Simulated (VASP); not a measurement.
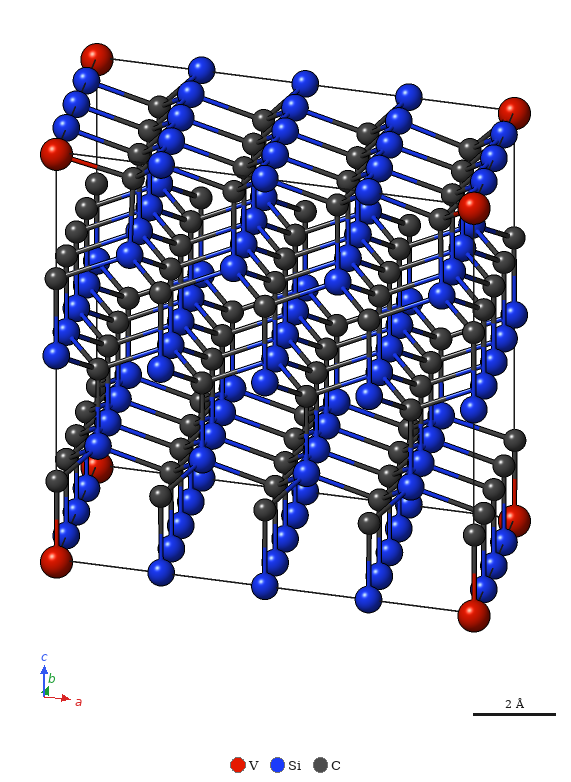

*The structure as given in the input (ball-and-stick view of the cell of the calculation, seen at an oblique angle). An atom can appear more than once, as a periodic image.*

**Run report: VSi63C64, hyperfine calculation (part 1 of 8)**

- system: VSi63C64 (defect cell, 128 atoms in the cell)
- method: Kohn-Sham DFT of a periodic cell, PBE, VASP PAW PBE potentials, recommended, spin-polarised (VASP 6.6.1)

OSZICAR:
```
N       E                     dE             d eps       ncg     rms          rms(c)
DAV:   1     0.164942276541E+04    0.16494E+04   -0.21047E+05  1304   0.123E+03
DAV:   2    -0.893802541595E+03   -0.25432E+04   -0.24328E+04  1612   0.245E+02
DAV:   3    -0.108017794167E+04   -0.18638E+03   -0.18412E+03  1528   0.661E+01
DAV:   4    -0.108570844200E+04   -0.55305E+01   -0.54932E+01  1528   0.125E+01
DAV:   5    -0.108591993523E+04   -0.21149E+00   -0.21122E+00  1568   0.233E+00    0.749E+01
DAV:   6    -0.979357978112E+03    0.10656E+03   -0.48762E+02  1576   0.307E+01    0.585E+01
DAV:   7    -0.981585677129E+03   -0.22277E+01   -0.29930E+02  1560   0.749E+01    0.325E+01
DAV:   8    -0.970173092847E+03    0.11413E+02   -0.62155E+01  1552   0.100E+01    0.233E+01
DAV:   9    -0.961184462264E+03    0.89886E+01   -0.25391E+01  1500   0.721E+00    0.912E+00
DAV:  10    -0.962136761612E+03   -0.95230E+00   -0.41931E+00  1592   0.428E+00    0.114E+01
DAV:  11    -0.961412901449E+03    0.72386E+00   -0.24168E+00  1728   0.388E+00    0.395E+00
DAV:  12    -0.961378103837E+03    0.34798E-01   -0.60036E-01  1632   0.205E+00    0.256E+00
DAV:  13    -0.961365116476E+03    0.12987E-01   -0.15423E-01  1496   0.102E+00    0.914E-01
DAV:  14    -0.961368812531E+03   -0.36961E-02   -0.24729E-02  1760   0.297E-01    0.534E-01
DAV:  15    -0.961370240594E+03   -0.14281E-02   -0.67698E-03  1576   0.167E-01    0.230E-01
DAV:  16    -0.961369976430E+03    0.26416E-03   -0.13202E-03  1696   0.904E-02    0.140E-01
DAV:  17    -0.961370015043E+03   -0.38612E-04   -0.45379E-04  1616   0.330E-02    0.896E-02
DAV:  18    -0.961370072176E+03   -0.57134E-04   -0.41780E-04  1528   0.133E-02    0.141E-01
DAV:  19    -0.961370015935E+03    0.56241E-04   -0.15487E-04  1496   0.165E-02    0.118E-01
DAV:  20    -0.961370006161E+03    0.97741E-05   -0.53091E-05  1528   0.160E-02    0.153E-01
DAV:  21    -0.961370022687E+03   -0.16526E-04   -0.24415E-05  1504   0.127E-02    0.117E-01
DAV:  22    -0.961370028967E+03   -0.62803E-05   -0.11343E-04  1520   0.251E-02    0.269E-02
DAV:  23    -0.961370031945E+03   -0.29784E-05   -0.30432E-05  1512   0.977E-03    0.890E-03
DAV:  24    -0.961370032192E+03   -0.24658E-06   -0.73473E-06  1624   0.412E-03    0.644E-03
DAV:  25    -0.961370032213E+03   -0.21129E-07   -0.41810E-07  1240   0.129E-03
   1 F= -.96137003E+03 E0= -.96137003E+03  d E =-.592900E-13  mag=     1.0000
```

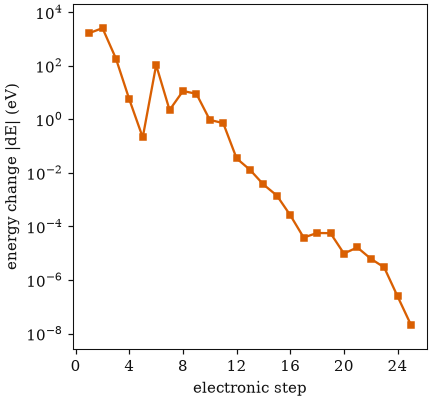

*Convergence of the self-consistent field: energy change |dE| against the electronic step.*

It takes 25 electronic steps. The density is held fixed in the first few steps, and dE rises again when its update begins.

Parts of OUTCAR:
```
PREC = Accurate
   ENCUT = 420
   EDIFF = 1E-7
   ISMEAR = 0
   LREAL = F
   LASPH = T
   NELM = 100
   ISIF = 2
   ISPIN = 2
   LORBIT = 11
   NUPDOWN = 1
   GGA = PE
   ISYM = 0

 ion  position               nearest neighbor table
   1  0.001  0.000  0.994-  68 1.96 116 1.98 128 1.98  65 2.01
   2  0.084  0.168  0.250-  65 1.88  69 1.89  85 1.90  66 1.91   6 3.09  22 3.09   7 3.09  18 3.09
                            50 3.09  23 3.10   3 3.10   5 3.10  21 3.10  62 3.10  14 3.11
   3  0.000  0.000  0.500-  66 1.90  78 1.90 126 1.90  67 1.91  23 3.09  19 3.09   2 3.10  14 3.10
                             7 3.10  15 3.10  63 3.10  51 3.10  52 3.10  64 3.10   4 3.10  62 3.10
   4  0.168  0.084  0.749-  87 1.89  83 1.89  67 1.90  68 1.90  24 3.09  20 3.09  23 3.09  19 3.09
                             8 3.09  16 3.09   3 3.10  17 3.12  21 3.12  52 3.12  64 3.12
   5  1.000  0.251  0.000- 116 1.88  72 1.89  69 1.89 120 1.89   9 3.09  25 3.09   6 3.09  53 3.09
                            50 3.09   2 3.10  56 3.10  21 3.10   8 3.10  49 3.11  52 3.11
   6  0.083  0.417  0.250-  73 1.89  89 1.89  69 1.90  70 1.91   2 3.09  10 3.09   5 3.09  26 3.09
                             9 3.09  54 3.09  25 3.09  22 3.10  50 3.10   7 3.10  11 3.10  27 3.10
   7  0.000  0.251  0.500-  66 1.89  70 1.89  71 1.89 114 1.89  52 3.08  11 3.09  27 3.09   2 3.09
                            55 3.09  23 3.09   8 3.10   6 3.10  56 3.10   3 3.10  50 3.10  51 3.10
   8  0.167  0.333  0.750-  71 1.89  87 1.89  91 1.90  72 1.91  56 3.09  12 3.09  52 3.09  28 3.09
                             4 3.09  23 3.09   7 3.10  27 3.10  24 3.10  25 3.10   5 3.10  21 3.11
   9  0.000  0.500  0.000- 124 1.89 120 1.89  76 1.89  73 1.89  13 3.09   5 3.09  25 3.09  29 3.09
                            10 3.09   6 3.09  54 3.09  57 3.10  53 3.10  12 3.10  60 3.10  56 3.10
  10  0.083  0.667  0.250-  73 1.89  93 1.89  77 1.90  74 1.91  14 3.09   6 3.09  13 3.09  26 3.09
                             9 3.09  54 3.09  29 3.09  58 3.10  30 3.10  15 3.10  11 3.10  31 3.10
  11  0.000  0.500  0.500-  70 1.89  74 1.89 118 1.89  75 1.90  15 3.09   7 3.09  27 3.09  31 3.09
                            59 3.09  55 3.09  12 3.10  56 3.10  60 3.10  10 3.10   6 3.10  54 3.10
  12  0.167  0.583  0.750-  75 1.89  95 1.90  91 1.90  76 1.91  60 3.09  56 3.09  16 3.09   8 3.09
                            32 3.09  28 3.09  31 3.10  27 3.10  11 3.10  25 3.10  29 3.10   9 3.10
  13  1.000  0.749  0.000- 128 1.88  80 1.89  77 1.89 124 1.89   9 3.09  29 3.09  10 3.09  57 3.09
                            58 3.09  14 3.10  60 3.10  17 3.10  16 3.10  61 3.11  64 3.11
  14  0.084  0.916  0.250-  65 1.88  77 1.89  81 1.90  78 1.91  10 3.09  30 3.09  15 3.09  18 3.09
                            58 3.10  19 3.10   3 3.10  13 3.10  17 3.10  62 3.10   2 3.11
  15  0.000  0.750  0.500-  78 1.89  74 1.89  79 1.89 122 1.89  64 3.08  11 3.09  31 3.09  14 3.09
                            59 3.09  19 3.09  16 3.10  10 3.10  60 3.10   3 3.10  63 3.10  58 3.10
  16  0.167  0.833  0.750-  79 1.89  83 1.89  95 1.90  80 1.91  60 3.09  12 3.09  64 3.09  32 3.09
                             4 3.09  19 3.09  15 3.10  31 3.10  20 3.10  29 3.10  13 3.10  17 3.11
  17  0.252  0.999  0.001-  68 1.87  84 1.89  80 1.89  81 1.89  33 3.07  29 3.08  30 3.08  37 3.09
                            18 3.09  20 3.10  14 3.10  13 3.10  16 3.11   4 3.12  21 3.13
  18  0.333  0.167  0.250- 101 1.89  81 1.90  85 1.90  82 1.91  38 3.09  34 3.09  17 3.09  21 3.09
                            14 3.09   2 3.09  37 3.10  30 3.10  22 3.10  39 3.10  23 3.10  19 3.10
  19  0.250  1.000  0.500-  78 1.89  94 1.89  82 1.89  83 1.90  35 3.09   4 3.09  31 3.09  39 3.09
                            15 3.09  16 3.09   3 3.09  14 3.10  20 3.10  30 3.10  23 3.10  18 3.10
  20  0.417  0.083  0.750-  99 1.89 103 1.90  83 1.90  84 1.91   4 3.09  36 3.09  32 3.09  40 3.09
                            16 3.10  24 3.10  39 3.10  35 3.10  19 3.10  17 3.10  37 3.10  33 3.10
  21  0.252  0.252  0.001-  68 1.87  88 1.89  72 1.89  85 1.89  41 3.07  25 3.08  22 3.08  37 3.09
                            18 3.09  24 3.10   2 3.10   5 3.10   8 3.11   4 3.12  17 3.13
  22  0.334  0.417  0.250-  85 1.89 105 1.89  89 1.90  86 1.91  21 3.08  42 3.09   2 3.09  26 3.09
                            38 3.09  41 3.09   6 3.10  43 3.10  18 3.10  27 3.10  23 3.10  25 3.10
  23  0.250  0.250  0.500-  66 1.89  86 1.89  82 1.89  87 1.90  43 3.09   4 3.09  27 3.09  39 3.09
                             7 3.09   8 3.09   3 3.09   2 3.10  24 3.10  22 3.10  19 3.10  18 3.10
  24  0.417  0.334  0.750- 107 1.89 103 1.90  87 1.90  88 1.91   4 3.09  44 3.09  28 3.09  40 3.09
                             8 3.10  20 3.10  39 3.10  43 3.10  23 3.10  21 3.10  37 3.10  41 3.10
  25  0.250  0.500  0.000-  92 1.89  76 1.89  72 1.89  89 1.90  21 3.08  45 3.09  29 3.09   5 3.09
                             9 3.09  41 3.09   6 3.09  26 3.10  22 3.10  12 3.10  28 3.10   8 3.10
  26  0.333  0.667  0.250-  93 1.89  89 1.89 109 1.89  90 1.91  30 3.09  22 3.09  10 3.09   6 3.09
                            42 3.09  46 3.09  45 3.09  25 3.10  29 3.10  27 3.10  31 3.10  47 3.10
  27  0.250  0.500  0.500-  86 1.89  90 1.89  70 1.89  91 1.90   7 3.09  31 3.09  23 3.09  47 3.09
                            11 3.09  43 3.09  28 3.10  12 3.10   8 3.10  22 3.10  26 3.10   6 3.10
  28  0.417  0.583  0.750- 107 1.89  91 1.90 111 1.90  92 1.91  44 3.09  24 3.09  48 3.09   8 3.09
                            12 3.09  32 3.09  27 3.10  43 3.10  47 3.10  45 3.10  25 3.10  41 3.10
  29  0.250  0.750  0.000-  96 1.89  76 1.89  80 1.89  93 1.90  17 3.08  45 3.09  25 3.09  13 3.09
                             9 3.09  33 3.09  10 3.09  26 3.10  30 3.10  12 3.10  32 3.10  16 3.10
  30  0.334  0.917  0.250-  81 1.89  97 1.89  93 1.90  94 1.91  17 3.08  46 3.09  14 3.09  26 3.09
                            34 3.09  33 3.09  10 3.10  35 3.10  18 3.10  31 3.10  19 3.10  29 3.10
  31  0.250  0.750  0.500-  94 1.89  90 1.89  74 1.89  95 1.90  15 3.09  19 3.09  27 3.09  47 3.09
                            11 3.09  35 3.09  32 3.10  12 3.10  16 3.10  30 3.10  26 3.10  10 3.10
  32  0.417  0.833  0.750-  99 1.89  95 1.90 111 1.90  96 1.91  36 3.09  20 3.09  48 3.09  16 3.09
                            12 3.09  28 3.09  31 3.10  35 3.10  47 3.10  45 3.10  29 3.10  33 3.10
  33  0.500  1.000  0.000- 100 1.88  84 1.88  96 1.89  97 1.89  17 3.07  49 3.07  45 3.09  29 3.09
                            30 3.09  46 3.09  34 3.10  53 3.10  37 3.10  20 3.10  32 3.10  36 3.10
  34  0.583  0.167  0.250- 117 1.90 101 1.90  97 1.90  98 1.91  30 3.09  18 3.09  50 3.09  54 3.09
                            46 3.09  37 3.09  33 3.10  53 3.10  38 3.10  55 3.10  35 3.10  39 3.10
  35  0.500  1.000  0.500-  94 1.89 110 1.89  98 1.89  99 1.90  51 3.09  19 3.09  47 3.09  31 3.09
                            55 3.09  36 3.09  39 3.10  32 3.10  30 3.10  20 3.10  46 3.10  34 3.10
  36  0.666  0.083  0.750-  99 1.89 119 1.90 115 1.90 100 1.91  52 3.08  20 3.09  32 3.09  40 3.09
                            35 3.09  48 3.09  55 3.10  56 3.10  49 3.10  53 3.10  51 3.10  33 3.10
  37  0.500  0.250  0.000- 104 1.89  84 1.89  88 1.89 101 1.90  57 3.09  53 3.09  17 3.09  21 3.09
                            34 3.09  38 3.09  33 3.10  41 3.10  18 3.10  40 3.10  20 3.10  24 3.10
  38  0.583  0.417  0.250- 121 1.90 101 1.90 105 1.90 102 1.91  22 3.09  18 3.09  58 3.09  54 3.09
                            42 3.09  37 3.09  41 3.10  57 3.10  34 3.10  59 3.10  43 3.10  39 3.10
  39  0.500  0.250  0.500-  82 1.89  98 1.89 102 1.89 103 1.90  19 3.09  23 3.09  55 3.09  59 3.09
                            35 3.10  43 3.10  40 3.10  20 3.10  24 3.10  18 3.10  38 3.10  34 3.10
  40  0.667  0.333  0.750- 103 1.89 119 1.90 123 1.90 104 1.91  20 3.09  24 3.09  56 3.09  60 3.09
                            36 3.09  44 3.09  39 3.10  59 3.10  55 3.10  53 3.10  57 3.10  37 3.10
  41  0.500  0.500  0.000- 108 1.88  88 1.88  92 1.89 105 1.89  21 3.07  61 3.07  45 3.09  25 3.09
                            22 3.09  42 3.09  38 3.10  57 3.10  37 3.10  24 3.10  28 3.10  44 3.10
  42  0.583  0.667  0.250- 105 1.89 109 1.89 125 1.90 106 1.91  61 3.08  22 3.09  46 3.09  26 3.09
                            41 3.09  63 3.09  38 3.09  58 3.10  62 3.10  45 3.10  47 3.10  43 3.10
  43  0.500  0.500  0.500-  86 1.89 106 1.89 102 1.89 107 1.90  63 3.09  23 3.09  47 3.09  27 3.09
                            59 3.09  44 3.09  39 3.10  28 3.10  22 3.10  24 3.10  42 3.10  38 3.10
  44  0.666  0.583  0.750- 107 1.89 123 1.90 127 1.90 108 1.91  64 3.08  24 3.09  28 3.09  40 3.09
                            48 3.09  43 3.09  59 3.10  60 3.10  61 3.10  57 3.10  63 3.10  41 3.10
  45  0.499  0.750  0.000-  96 1.89  92 1.89 112 1.89 109 1.90  61 3.09  49 3.09  25 3.09  29 3.09
                            33 3.09  41 3.09  26 3.09  46 3.10  42 3.10  32 3.10  28 3.10  48 3.11
  46  0.583  0.916  0.250-  97 1.89 109 1.89 113 1.90 110 1.91  49 3.08  30 3.09  42 3.09  26 3.09
                            33 3.09  51 3.09  34 3.09  50 3.10  62 3.10  45 3.10  47 3.10  35 3.10
  47  0.500  0.750  0.500- 110 1.89  90 1.89 106 1.89 111 1.90  31 3.09  51 3.09  27 3.09  63 3.09
                            35 3.09  43 3.09  48 3.09  28 3.10  32 3.10  42 3.10  46 3.10  26 3.10
  48  0.667  0.833  0.750- 111 1.89 127 1.90 115 1.90 112 1.91  28 3.09  32 3.09  64 3.09  52 3.09
                            44 3.09  47 3.09  36 3.09  63 3.10  51 3.10  61 3.11  49 3.11  45 3.11
  49  0.748  1.000  0.001- 116 1.87 100 1.89 113 1.89 112 1.89  33 3.07  46 3.08  45 3.09  53 3.09
                            50 3.09  62 3.10  36 3.10  61 3.11  48 3.11   5 3.11  52 3.12
  50  0.833  0.167  0.250-  69 1.89 117 1.89 113 1.90 114 1.91   5 3.09  34 3.09  54 3.09  49 3.09
                            62 3.09   2 3.09   6 3.10  46 3.10  53 3.10  51 3.10   7 3.10  55 3.10
  51  0.750  1.000  0.499- 126 1.89 110 1.89 114 1.89 115 1.89  52 3.08  35 3.09  47 3.09  63 3.09
                            55 3.09  46 3.09  50 3.10  48 3.10   3 3.10  62 3.10   7 3.10  36 3.10
  52  0.916  0.084  0.748- 115 1.89 116 1.89  71 1.89  67 1.91  56 3.08  36 3.08   7 3.08  51 3.08
                             8 3.09  48 3.09   3 3.10   5 3.11  49 3.12   4 3.12  64 3.13
  53  0.750  0.250  0.000- 104 1.89 100 1.89 120 1.89 117 1.90  49 3.09  37 3.09   5 3.09  57 3.09
                            33 3.10  34 3.10  54 3.10  50 3.10   9 3.10  40 3.10  36 3.10  56 3.10
  54  0.833  0.417  0.250- 117 1.90 121 1.90  73 1.90 118 1.91  10 3.09   6 3.09  50 3.09  58 3.09
                            34 3.09  38 3.09   9 3.09  57 3.10  53 3.10  11 3.10  55 3.10  59 3.10
  55  0.750  0.250  0.500-  98 1.89 118 1.89 114 1.89 119 1.90  51 3.09   7 3.09  39 3.09  35 3.09
                            11 3.09  59 3.09  56 3.10  36 3.10  40 3.10  34 3.10  50 3.10  54 3.10
  56  0.917  0.333  0.750-  75 1.89 119 1.90  71 1.90 120 1.91  52 3.08  60 3.09  12 3.09  40 3.09
                             8 3.09  55 3.10  11 3.10  36 3.10   7 3.10   5 3.10  53 3.10   9 3.10
  57  0.750  0.500  0.000- 104 1.89 108 1.89 124 1.89 121 1.90  61 3.09  37 3.09  13 3.09  53 3.09
                            41 3.10  38 3.10  54 3.10  58 3.10   9 3.10  40 3.10  44 3.10  60 3.10
  58  0.833  0.667  0.250-  77 1.89 121 1.89 125 1.90 122 1.91  13 3.09  38 3.09  54 3.09  61 3.09
                            62 3.09  14 3.10  10 3.10  42 3.10  57 3.10  63 3.10  15 3.10  59 3.10
  59  0.750  0.500  0.500- 102 1.89 118 1.89 122 1.89 123 1.90  63 3.09  15 3.09  39 3.09  43 3.09
                            11 3.09  55 3.09  60 3.10  44 3.10  40 3.10  38 3.10  58 3.10  54 3.10
  60  0.917  0.583  0.750-  75 1.89 123 1.90  79 1.90 124 1.91  64 3.08  56 3.09  12 3.09  40 3.09
                            16 3.09  59 3.10  11 3.10  44 3.10  15 3.10  13 3.10  57 3.10   9 3.10
  61  0.748  0.749  0.001- 128 1.87 108 1.89 125 1.89 112 1.89  41 3.07  42 3.08  45 3.09  57 3.09
                            58 3.09  62 3.10  44 3.10  49 3.11  48 3.11  13 3.11  64 3.12
  62  0.833  0.917  0.249- 113 1.89 125 1.89  65 1.89 126 1.91  50 3.09  58 3.09  46 3.10  42 3.10
                            49 3.10  61 3.10  51 3.10  63 3.10   2 3.10  14 3.10   3 3.10
  63  0.750  0.750  0.499- 126 1.89 106 1.89 122 1.89 127 1.89  64 3.08  43 3.09  47 3.09  51 3.09
                            59 3.09  42 3.09  58 3.10  48 3.10   3 3.10  62 3.10  15 3.10  44 3.10
  64  0.916  0.831  0.748- 128 1.89 127 1.89  79 1.89  67 1.91  60 3.08  44 3.08  15 3.08  63 3.08
                            16 3.09  48 3.09   3 3.10  13 3.11  61 3.12   4 3.12  52 3.13
  65  0.002  0.001  0.192-   2 1.88  14 1.88  62 1.89   1 2.01
  66  0.084  0.168  0.439-  23 1.89   7 1.89   3 1.90   2 1.91
  67  1.000  1.000  0.689-   4 1.90  52 1.91  64 1.91   3 1.91
  68  0.176  0.088  0.937-  21 1.87  17 1.87   4 1.90   1 1.96
  69  0.000  0.250  0.187-   5 1.89  50 1.89   2 1.89   6 1.90
  70  0.083  0.417  0.438-   7 1.89  11 1.89  27 1.89   6 1.91
  71  0.000  0.251  0.687-  52 1.89   7 1.89   8 1.89  56 1.90
  72  0.166  0.333  0.938-   5 1.89  21 1.89  25 1.89   8 1.91
  73  0.000  0.500  0.187-  10 1.89   6 1.89   9 1.89  54 1.90
  74  0.083  0.667  0.438-  15 1.89  11 1.89  31 1.89  10 1.91
  75  1.000  0.500  0.687-  56 1.89  60 1.89  12 1.89  11 1.90
  76  0.167  0.583  0.938-  25 1.89  29 1.89   9 1.89  12 1.91
  77  0.000  0.750  0.187-  13 1.89  58 1.89  14 1.89  10 1.90
  78  0.084  0.916  0.439-  19 1.89  15 1.89   3 1.90  14 1.91
  79  0.000  0.750  0.687-  64 1.89  15 1.89  16 1.89  60 1.90
  80  0.166  0.833  0.938-  13 1.89  17 1.89  29 1.89  16 1.91
  81  0.251  1.000  0.188-  30 1.89  17 1.89  14 1.90  18 1.90
  82  0.333  0.167  0.438-  39 1.89  23 1.89  19 1.89  18 1.91
  83  0.250  1.000  0.687-   4 1.89  16 1.89  19 1.90  20 1.90
  84  0.418  0.083  0.938-  33 1.88  17 1.89  37 1.89  20 1.91
  85  0.251  0.251  0.188-  22 1.89  21 1.89   2 1.90  18 1.90
  86  0.334  0.417  0.438-  43 1.89  23 1.89  27 1.89  22 1.91
  87  0.250  0.250  0.687-   4 1.89   8 1.89  23 1.90  24 1.90
  88  0.418  0.334  0.938-  41 1.88  21 1.89  37 1.89  24 1.91
  89  0.250  0.500  0.187-  26 1.89   6 1.89  22 1.90  25 1.90
  90  0.333  0.667  0.438-  27 1.89  31 1.89  47 1.89  26 1.91
  91  0.250  0.500  0.687-  28 1.90  12 1.90   8 1.90  27 1.90
  92  0.416  0.583  0.938-  25 1.89  45 1.89  41 1.89  28 1.91
  93  0.250  0.750  0.187-  26 1.89  10 1.89  30 1.90  29 1.90
  94  0.334  0.917  0.438-  35 1.89  19 1.89  31 1.89  30 1.91
  95  0.250  0.750  0.687-  32 1.90  12 1.90  16 1.90  31 1.90
  96  0.416  0.833  0.938-  29 1.89  45 1.89  33 1.89  32 1.91
  97  0.500  1.000  0.187-  46 1.89  30 1.89  33 1.89  34 1.90
  98  0.583  0.167  0.438-  55 1.89  39 1.89  35 1.89  34 1.91
  99  0.500  1.000  0.687-  36 1.89  20 1.89  32 1.89  35 1.90
 100  0.665  0.083  0.938-  33 1.88  49 1.89  53 1.89  36 1.91
 101  0.500  0.250  0.187-  18 1.89  38 1.90  34 1.90  37 1.90
 102  0.583  0.417  0.438-  59 1.89  43 1.89  39 1.89  38 1.91
 103  0.500  0.250  0.687-  40 1.89  24 1.90  20 1.90  39 1.90
 104  0.667  0.333  0.938-  57 1.89  53 1.89  37 1.89  40 1.91
 105  0.500  0.500  0.187-  42 1.89  22 1.89  41 1.89  38 1.90
 106  0.583  0.667  0.438-  63 1.89  43 1.89  47 1.89  42 1.91
 107  0.500  0.500  0.687-  44 1.89  24 1.89  28 1.89  43 1.90
 108  0.665  0.582  0.938-  41 1.88  61 1.89  57 1.89  44 1.91
 109  0.500  0.750  0.187-  26 1.89  42 1.89  46 1.89  45 1.90
 110  0.583  0.916  0.438-  51 1.89  35 1.89  47 1.89  46 1.91
 111  0.500  0.750  0.687-  48 1.89  28 1.90  32 1.90  47 1.90
 112  0.666  0.833  0.938-  45 1.89  61 1.89  49 1.89  48 1.91
 113  0.750  1.000  0.188-  49 1.89  62 1.89  46 1.90  50 1.90
 114  0.833  0.167  0.438-  51 1.89  55 1.89   7 1.89  50 1.91
 115  0.749  1.000  0.686-  52 1.89  51 1.89  48 1.90  36 1.90
 116  0.911  0.087  0.934-  49 1.87   5 1.88  52 1.89   1 1.98
 117  0.750  0.250  0.187-  50 1.89  34 1.90  54 1.90  53 1.90
 118  0.833  0.417  0.438-  59 1.89  11 1.89  55 1.89  54 1.91
 119  0.750  0.250  0.687-  56 1.90  40 1.90  36 1.90  55 1.90
 120  0.917  0.334  0.938-   9 1.89  53 1.89   5 1.89  56 1.91
 121  0.750  0.500  0.187-  58 1.89  38 1.90  54 1.90  57 1.90
 122  0.833  0.667  0.438-  63 1.89  59 1.89  15 1.89  58 1.91
 123  0.750  0.500  0.687-  60 1.90  40 1.90  44 1.90  59 1.90
 124  0.917  0.583  0.938-   9 1.89  57 1.89  13 1.89  60 1.91
 125  0.750  0.750  0.188-  61 1.89  62 1.89  42 1.90  58 1.90
 126  0.833  0.916  0.438-  63 1.89  51 1.89   3 1.90  62 1.91
 127  0.749  0.750  0.686-  64 1.89  63 1.89  48 1.90  44 1.90
 128  0.911  0.825  0.934-  61 1.87  13 1.88  64 1.89   1 1.98

IMPORTANT INFORMATION: All symmetrisations will be switched off!
NOSYMM: (Re-)initialisation of all symmetry stuff for point group C_1.

----------------------------------------------------------------------------------------

                                     Primitive cell

  volume of cell :    1343.6949

  direct lattice vectors                    reciprocal lattice vectors
    12.376000000  0.000000000  0.000000000     0.080801551  0.046650797  0.000000000
    -6.188000000 10.717930397  0.000000000     0.000000000  0.093301595  0.000000000
     0.000000000  0.000000000 10.130000000     0.000000000  0.000000000  0.098716683
```

The VASP run behind this (128 atoms in its input) took 8.9 min (wall time) on 8 MPI ranks of Intel Xeon 6975P-C (Granite Rapids). The command was `mpirun -np 8 vasp_std > vasp.out`. The host was shared, so the time is rough.
